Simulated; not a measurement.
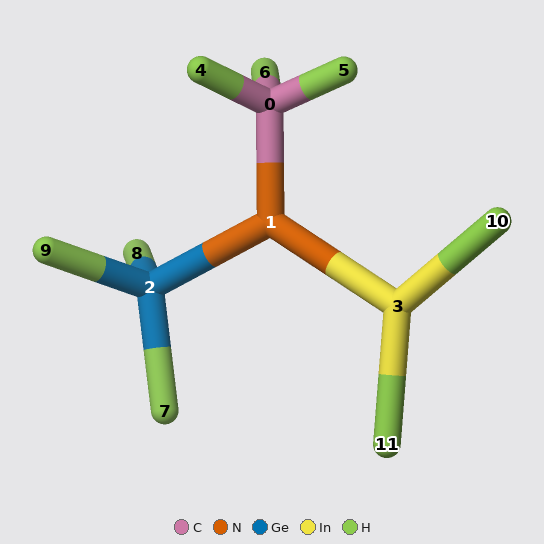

The picture shows the input geometry. Atoms are numbered from 0, in the order of the input.

The calculation was set up as follows.

```yaml
crystal:
  periodic: [false, false, false]
  atoms:
    - {symbol: C, position_ang: [0.033368, 1.394034, -0.561188]}
    - {symbol: N, position_ang: [-0.079245, 0.014929, -0.118204]}
    - {symbol: Ge, position_ang: [0.873747, -0.388061, 1.396935]}
    - {symbol: In, position_ang: [-1.216116, -1.328441, -1.129067]}
    - {symbol: H, position_ang: [1.070548, 1.671746, -0.796711]}
    - {symbol: H, position_ang: [-0.556587, 1.569047, -1.466437]}
    - {symbol: H, position_ang: [-0.325523, 2.104690, 0.196806]}
    - {symbol: H, position_ang: [0.641206, -1.873874, 1.714875]}
    - {symbol: H, position_ang: [0.403921, 0.494853, 2.575940]}
    - {symbol: H, position_ang: [2.378652, -0.115005, 1.171341]}
    - {symbol: H, position_ang: [-1.976398, -0.632819, -2.499637]}
    - {symbol: H, position_ang: [-1.247562, -2.911099, -0.484661]}
basis:
  gaussian: {orbitals: def2-SVP}
hamiltonian: {xc: {name: BLYP}}
md: {timestep: 2 fs, n_steps: 30, ensemble: nvt_langevin, temperature: 700, initial_velocities: maxwell_boltzmann, friction: 0.01, seed: 3}
```

It was started with:

```sh
dft run in.yaml --threads 2 --pin off --events-out ev --progress --plain --max-ram 32768MiB --backend cpu
```

What the program printed (its end):

```
mean field -64337.25561687 eV, -2364.3505345618 hartree, gradient 1.7e-5 eV, S^2 0.000000; 1 other end points of the search recorded, 0 dependent functions left out
the calculation of the forces begins
reference -64337.25603999 eV, -2364.3505501113 hartree; 37, 37 occupied and 89, 89 virtual orbitals, 1461 factors
md step    30: t =    60.00 fs  T =   468.2 K  F+E_penalty+E_count = -64337.25561687 eV  E_kin = 0.726215 eV  (32 SCF iters)
Total energy: -64337.25603999 eV, -2364.3505501113 hartree
Atom 0 at    -0.031388     1.459574    -0.307525 Å, force    -0.098904    -0.088985     2.590818 eV/Å
Atom 1 at    -0.034669    -0.020328     0.049030 Å, force    -0.910358     1.122100    -1.833009 eV/Å
Atom 2 at     0.939054    -0.372651     1.560752 Å, force     0.318575    -1.149777     0.354319 eV/Å
Atom 3 at    -1.236635    -1.409749    -1.141428 Å, force     0.863095     0.740340     1.215231 eV/Å
Atom 4 at     0.924279     1.810052    -0.678560 Å, force     0.926195     0.007755    -0.654686 eV/Å
Atom 5 at    -0.801992     1.860255    -0.954458 Å, force    -0.805360    -0.367904    -0.777147 eV/Å
Atom 6 at    -0.150209     2.129289     0.638346 Å, force    -0.052446    -0.876264    -0.717736 eV/Å
Atom 7 at     1.241414    -1.937368     1.427055 Å, force     0.293782     0.596050     0.125239 eV/Å
Atom 8 at     0.022858    -0.285493     2.798832 Å, force    -0.157122     0.205267     0.365910 eV/Å
Atom 9 at     2.131754     0.642173     1.784966 Å, force    -0.106884    -0.371433    -0.209089 eV/Å
Atom 10 at    -2.697370    -0.753871    -1.607002 Å, force    -0.822873     0.865865    -0.564346 eV/Å
Atom 11 at    -1.317287    -3.101911    -1.221785 Å, force     0.552301    -0.683014     0.104497 eV/Å
Dipole moment:     0.105910     0.120541    -0.169133 e Å
```

The run converged.

Run time: the run behind this (12 atoms in its input) needed 73 s of wall time on 2 threads of AMD EPYC 7R13. The host was shared with other jobs. The program was a development build.
